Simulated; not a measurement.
SnNH3S2 (SMILES [NH2][SnH]1[S][S]1): the HOMO–LUMO gap, rung by rung

SnNH3S2 has 7 atoms, charge 0, and is taken as a singlet. SMILES: `[NH2][SnH]1[S][S]1`. The shape is that of a PBE0-D4/def2-TZVP optimisation. This is one conformer, not always the lowest.

Quantity: the HOMO–LUMO gap, in eV. The values are calculated.

```tsv
level	kind	program	value (eV)	CPU time
PBE/def2-SVP (core potential)	GGA	unnamed code	2.49	8.5 s
revPBE/def2-SVP (core potential)	GGA	unnamed code	2.53	8.7 s
r2SCAN/def2-SVP (core potential)	meta-GGA	unnamed code	2.94	19 s
B3LYP/def2-SVP (core potential)	global hybrid	unnamed code	4.09	10 s
PBE0/def2-SVP (core potential)	global hybrid	unnamed code	4.64	12 s
CAM-B3LYP/def2-SVP (core potential)	range-separated hybrid	unnamed code	6.97	12 s
wB97M-V/def2-SVP (core potential)	range-separated hybrid	unnamed code	8.79	1.9 min
wB97X/def2-SVP (core potential)	range-separated hybrid	unnamed code	9.09	38 s
```

The values span 2.49 to 9.09 eV. Orbital gaps aren't excitation energies; they tend to grow with the share of exact exchange. CPU times are rough (shared hosts).

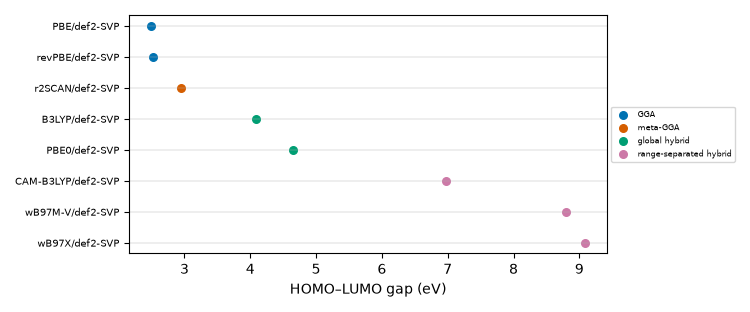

The values of the table, level by level.

Hardware for the timed runs behind this: one thread of Arm Neoverse V1. The machines were shared, and the program was a development build.
